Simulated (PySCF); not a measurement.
# C3H7NOSi2: NMR shielding calculation

The run: NMR shielding calculation of C3H7NOSi2. Method and program: GIAO PBE0/pcSseg-1 NMR shielding, non-relativistic, gas phase (PySCF 2.14.0).

The geometry comes from this level: GFN2-xTB. Figures and captions count atoms from 1; the log counts them from 0 in places.

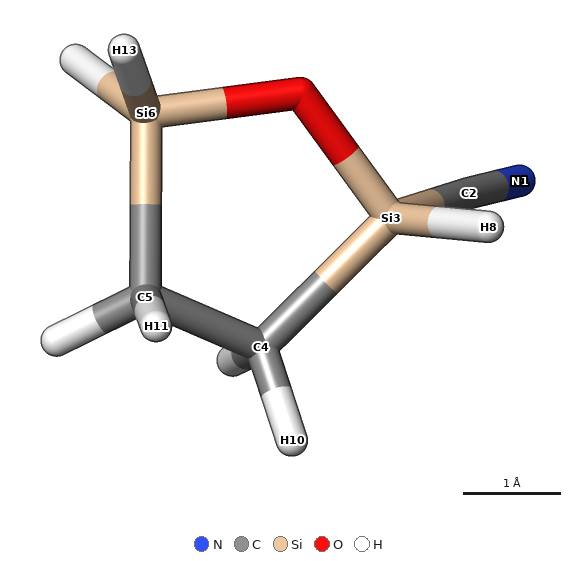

Figure 1. The structure as given in the input (stick view, seen at a tilt; atoms are numbered from 1 in the order of the input). Bond lengths as drawn: C–C 1.54 Å, C–H 1.09 Å, C–N 1.14 Å, C–Si 1.87 to 1.91 Å, H–Si 1.46 Å and O–Si 1.63 to 1.65 Å.

Results in brief

- outcome: converged
- total energy: −826.990129 hartree
- HOMO: −8.71 eV
- LUMO: −0.78 eV
- dipole moment: 4.70 D
- isotropic shielding, N: −91.4 ppm
- isotropic shielding, C: 61.2 to 177.6 ppm
- isotropic shielding, Si: 349.6 to 370.0 ppm
- isotropic shielding, O: 288.5 ppm
- isotropic shielding, H: 26.5 to 30.6 ppm
- hardware: 1 CPU thread, shared host
- wall time: 20 s
- peak memory: 0.72 GiB

The input
```
{"job": {"kind": "nmr", "xc": "PBE0", "basis": "pcSseg-1"}, "charge": 0, "multiplicity": 1}
N      3.281069     1.994241    -0.501460
C      2.471070     1.311628    -0.067302
Si     1.189953     0.151870     0.638515
C      0.365006    -0.888665    -0.730699
C     -1.143151    -0.918381    -0.425280
Si    -1.592519     0.694563     0.498128
O     -0.098630     1.041680     1.098650
H      1.723897    -0.533733     1.808881
H      0.526988    -0.405296    -1.697459
H      0.762979    -1.899191    -0.822211
H     -1.355937    -1.769192     0.226190
H     -1.716806    -1.081989    -1.337377
H     -2.446218     0.500004     1.661652
H     -1.968378     1.801989    -0.372394
```

The first line tells a small driver script what to run in PySCF; the rest is the geometry in Å.

Launch command:
```bash
OMP_NUM_THREADS=1 python <driver script> task.json out
```

What the program printed
```
coarse grid: 13000 points
cycle   1  E = -826.7974056271  dE =  8.517e-01  |g| = 8.527e-01  |ddm| = 3.543e+00
cycle   2  E = -826.5131988272  dE =  2.842e-01  |g| = 1.467e+00  |ddm| = 1.808e+00
cycle   3  E = -826.9317078529  dE = -4.185e-01  |g| = 1.953e-01  |ddm| = 1.286e+00
cycle   4  E = -826.9380268842  dE = -6.319e-03  |g| = 1.005e-01  |ddm| = 1.610e-01
cycle   5  E = -826.9399620452  dE = -1.935e-03  |g| = 3.485e-02  |ddm| = 7.789e-02
cycle   6  E = -826.9402242530  dE = -2.622e-04  |g| = 5.924e-03  |ddm| = 2.849e-02
cycle   7  E = -826.9402327768  dE = -8.524e-06  |g| = 1.309e-03  |ddm| = 6.676e-03
final grid: 117280 points
cycle   8  E = -826.9901069981  dE = -1.271e-05  |g| = 1.026e-02  |ddm| = 2.081e-02
cycle   9  E = -826.9900748202  dE =  3.218e-05  |g| = 1.626e-02  |ddm| = 1.928e-02
cycle  10  E = -826.9901283076  dE = -5.349e-05  |g| = 1.796e-03  |ddm| = 1.220e-02
cycle  11  E = -826.9901289570  dE = -6.494e-07  |g| = 5.676e-04  |ddm| = 1.338e-03
cycle  12  E = -826.9901290189  dE = -6.185e-08  |g| = 1.760e-04  |ddm| = 4.080e-04
cycle  13  E = -826.9901290251  dE = -6.236e-09  |g| = 3.834e-05  |ddm| = 1.480e-04
cycle  14  E = -826.9901290255  dE = -3.370e-10  |g| = 7.709e-06  |ddm| = 3.871e-05
```

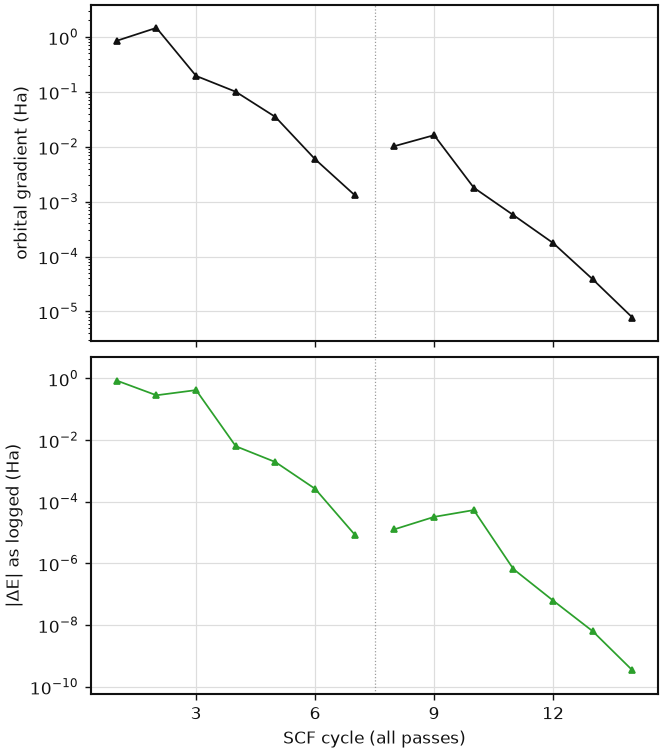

Figure 2. Convergence of the self-consistent field: orbital gradient and size of the energy change against the SCF cycle. The dotted line marks the change from a coarse to the final integration grid. The first 7 cycles use a coarse grid, the final grid takes over at cycle 8, and the field converges after 14 cycles in all.

```
converged SCF energy = -826.9901290255

GIAO shielding tensors (ppm)
atom      isotropic    diamagn.    paramagn.     s11        s22        s33       span
  0 N      -91.350     337.420    -428.770   -287.346   -280.917    294.213    581.559
  1 C       61.198     262.539    -201.342    -53.118    -52.181    288.891    342.009
  2 Si     370.024     879.490    -509.466    292.470    386.348    431.255    138.785
  3 C      175.162     255.021     -79.859    159.399    178.951    187.137     27.738
  4 C      177.603     253.674     -76.072    160.665    178.532    193.611     32.946
  5 Si     349.586     879.809    -530.223    295.737    345.793    407.228    111.491
  6 O      288.501     399.310    -110.809    206.618    311.445    347.440    140.822
  7 H       26.653      27.939      -1.285     23.199     24.023     32.738      9.538
  8 H       30.389      32.640      -2.251     25.253     28.430     37.485     12.232
  9 H       30.322      30.900      -0.577     24.961     28.197     37.810     12.849
 10 H       30.630      31.277      -0.646     25.381     28.085     38.425     13.044
 11 H       30.443      30.574      -0.131     25.291     27.759     38.277     12.986
 12 H       26.548      28.619      -2.072     22.989     24.217     32.438      9.449
 13 H       26.606      29.327      -2.721     22.873     24.336     32.607      9.734
```

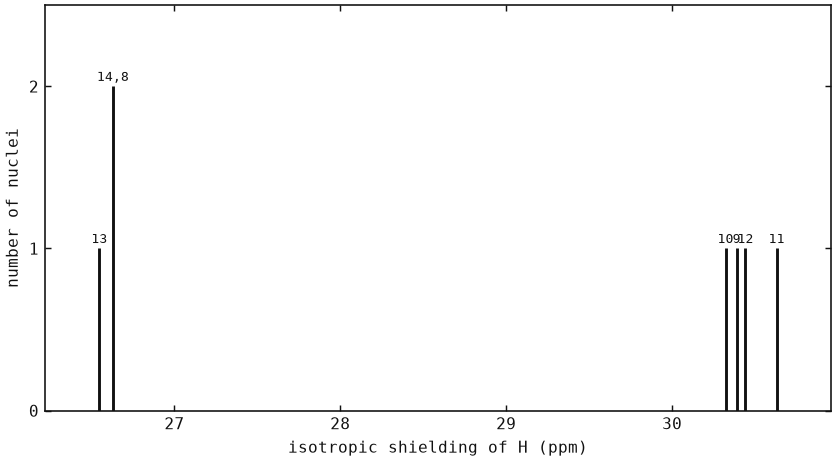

Figure 3. Isotropic shieldings of the hydrogen nuclei in this fixed geometry, labelled by atom number; shielding grows to the right, so chemical shift grows to the left. The least shielded is H13 (26.5 ppm), the most shielded H11 (30.6 ppm).

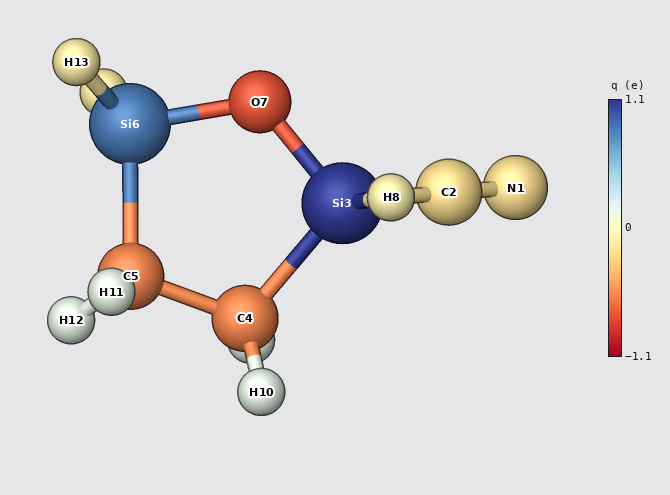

Figure 4. Mulliken charges, as the colour of each atom (ball-and-stick view, seen at a tilt; atoms are numbered from 1 in the order of the input; Mulliken charges depend strongly on the basis). By element: N −0.20, C −0.56 to −0.21, Si +0.85 to +1.07, O −0.73 and H −0.10 to +0.16 e.

Hardware: one thread of Arm Neoverse V2. The machine was shared with other jobs.
